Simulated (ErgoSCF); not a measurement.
# CH4B (SMILES [BH]C) at 5 levels

Aim: a comparison of 5 runs (UHF/STO-3G, UHF/3-21G, UHF/def2-SVP, USVWN5/6-31+G*, UPBE0/def2-SVP) of CH4B. 

The results are computed with ErgoSCF 3.8.

1 further run of the same task is left out (it didn't finish).

### Step 1. The molecule

The species is CH4B (6 atoms), meant as a doublet with charge 0. As SMILES, `[BH]C`. The shape is that of a GFN2-xTB optimisation.

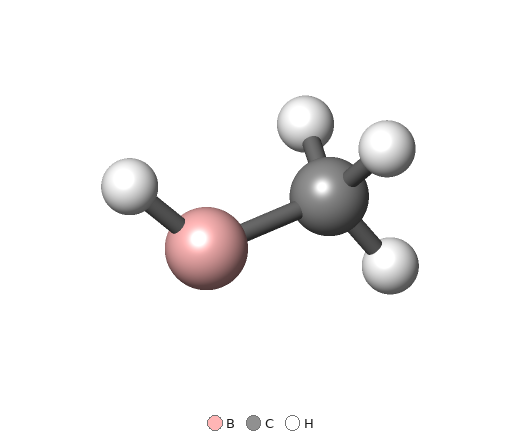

Viewed from a chosen angle; boron pink, carbon grey, hydrogen white.

### Step 2. The energy at UHF/STO-3G (run 1)

File ergo.in:

```
# CH4B, HF
set_nthreads("env")
scf.max_number_of_iterations = 120
scf.use_diagonalization = 1
spin_polarization = 1
basis = "STO-3G"
charge = 0
scf.output_mulliken_pop = 1
tmpdir = "."
molecule_inline Angstrom
B        0.276430      -1.090010       0.198190
C       -0.277840       0.302350      -0.208390
H        1.183960      -1.267670       0.908810
H       -1.157590       0.307270      -0.852640
H        0.502750       0.863630      -0.728740
H       -0.527710       0.884430       0.682780
EOF
run "HF"
```

The basis set STO-3G is read from a file made from the Basis Set Exchange's data (not shown).

On the command line:

```
ergo ergo.in
```

The log of the run:

```text
[...]
INSC SCF_general constructor, number of basis functions: 14
[...]
INSC Energy   1 =        -46.40073568558
[...]
INDE E_LUMO =          0.30601631961
[...]
INSC Energy  14 =        -64.00818971438  ( diff     -0.000000000038156 )
[...]
RESC CONVERGED after  14 iterations.
RESC FINAL ENERGY:        -64.00818971438
RESC FINAL <S2> =          0.75165118926
[...]
INSC SCF: dipole_moment_x [atomic units] =      -0.04719944
INSC SCF: dipole_moment_y [atomic units] =       0.05358356
INSC SCF: dipole_moment_z [atomic units] =      -0.04272930
[...]
```

Wall time 0.82 s (1 thread of Arm Neoverse V2, shared host); peak memory 0.26 GiB.

### Step 3. A single-point energy at UHF/3-21G (run 2)

File run.inp:

```
set_nthreads("env")
scf.use_diagonalization = 1
spin_polarization = 1
scf.max_number_of_iterations = 120
scf.output_mulliken_pop = 1
tmpdir = "."
basis = "3-21G"
molecule_inline Angstrom
B  0.276430 -1.090010 0.198190
C  -0.277840 0.302350 -0.208390
H  1.183960 -1.267670 0.908810
H  -1.157590 0.307270 -0.852640
H  0.502750 0.863630 -0.728740
H  -0.527710 0.884430 0.682780
EOF
run "HF"
```

The basis set 3-21G is read from a file made from the Basis Set Exchange's data (not shown).

On the command line:

```
ergo run.inp
```

The log of the run:

```text
[...]
INSC SCF_general constructor, number of basis functions: 26
[...]
INSC Energy   1 =        -33.78917280689
[...]
INDE E_LUMO =          0.12576964481
[...]
INSC Energy  15 =        -64.44364610966  ( diff     -0.000000000024528 )
[...]
RESC CONVERGED after  15 iterations.
RESC FINAL ENERGY:        -64.44364610966
RESC FINAL <S2> =          0.75177605714
[...]
INSC SCF: dipole_moment_x [atomic units] =      -0.00079993
INSC SCF: dipole_moment_y [atomic units] =       0.32193502
INSC SCF: dipole_moment_z [atomic units] =       0.00003068
[...]
```

Wall time 0.95 s (1 thread of Arm Neoverse V2, shared host); peak memory 0.26 GiB.

Runs 3 to 4 aren't shown in full; the table further down has their settings and results.

### Step 4. A single-point energy at UPBE0/def2-SVP (run 5)

File mol.xyz:

```xyz
6
CH4B
B      0.276430    -1.090010     0.198190
C     -0.277840     0.302350    -0.208390
H      1.183960    -1.267670     0.908810
H     -1.157590     0.307270    -0.852640
H      0.502750     0.863630    -0.728740
H     -0.527710     0.884430     0.682780
```

File input.ego:

```
# CH4B
set_nthreads("env")
molecule "mol.xyz"
tmpdir = "."
scf.use_diagonalization = 1
XC.sparse_mode = 0
scf.max_number_of_iterations = 120
XC.angint = 41
XC.radint = 1e-11
spin_polarization = 1
scf.output_mulliken_pop = 1
basis = "def2-SVP"
run "PBE0"
```

The basis set def2-SVP is read from a file made from the Basis Set Exchange's data (not shown).

On the command line:

```
ergo input.ego
```

The log of the run:

```text
[...]
INDF Weighted mixed functional:
[...]
INSC Energy   1 =        -19.49004582047
[...]
INDE E_LUMO =         -0.03010541553
[...]
INSC Energy  15 =        -65.12597646991  ( diff     -0.000000000005571 )
[...]
RESC CONVERGED after  15 iterations.
RESC FINAL ENERGY:        -65.12597646991
RESC FINAL <S2> =          0.75146743895
[...]
INSC SCF: dipole_moment_x [atomic units] =       0.00983838
INSC SCF: dipole_moment_y [atomic units] =       0.48270613
INSC SCF: dipole_moment_z [atomic units] =       0.01219368
[...]
```

Wall time 9.3 s (1 thread of Arm Neoverse V2, shared host); peak memory 0.26 GiB.

### Step 5. Overview of the runs

```csv
run,level,integration grid,radint,energy (Eh),dipole moment (D),⟨S²⟩,wall time
1,UHF/STO-3G,–,–,-64.008190,0.21,0.752,0.82 s
2,UHF/3-21G,–,–,-64.443646,0.82,0.752,0.95 s
3,UHF/def2-SVP,–,–,-64.757380,0.93,0.753,6.3 s
4,USVWN5/6-31+G* (spherical functions),Turbo,1e-11,-64.562331,1.44,0.751,4.2 s
5,UPBE0/def2-SVP,Turbo,1e-11,-65.125976,1.23,0.751,9.3 s
```

### Step 6. Outcome

```
            quantity         value
 run 5: total energy  -65.12598 Eh
run 5: dipole moment        1.23 D
         run 5: ⟨S²⟩         0.751
```

In words: The dipole moment (its size) runs from 0.21 D (UHF/STO-3G) to 1.44 D (USVWN5/6-31+G*). The two ends differ in method and basis. Totals of different functionals can't be ranked against each other. In run 1 the basis is minimal, so the values are rough. All runs together took 22 s, the longest 9.3 s.
